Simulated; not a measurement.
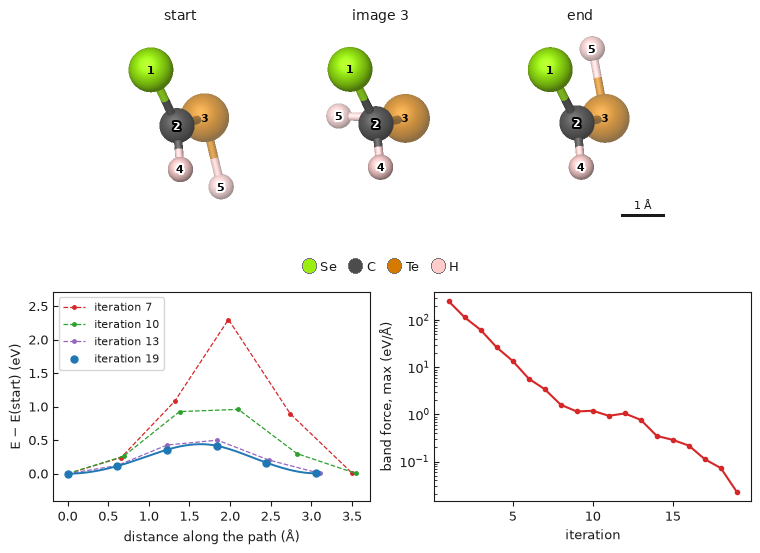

NEB run on CH2SeTe. Images are numbered from 0 (start) to 5 (end). The plot follows the band through its iterations. A ball-and-stick model, seen from a free direction.

Method: RKS revPBE/def2-SVP. Run with 4 movable images; no climbing image; force threshold 0.05 eV/Å; iteration limit 60; starting path through a guess of the saddle point.

Did the band converge, and can the barrier be trusted?

Answer. The run is converged, with reservations. The band converged in 19 iterations. The largest component of the band force went from 250 to 0.023 eV/Å. No image climbed, so unless symmetry puts the highest image on the saddle point, the true maximum along this path can be higher. The first iteration put the highest image at 69.79 eV. Forward barrier 0.42 eV, backward barrier 0.41 eV, with image 3 at the top; the reaction energy is +0.01 eV.

The revPBE/def2-SVP path search behind this (5 atoms in its input) took 5.5 min (wall time) on one thread of Intel Xeon at 2.5 GHz (Skylake/Cascade Lake), with a peak memory of 0.13 GiB. The host was shared with other jobs. The program was a development build.
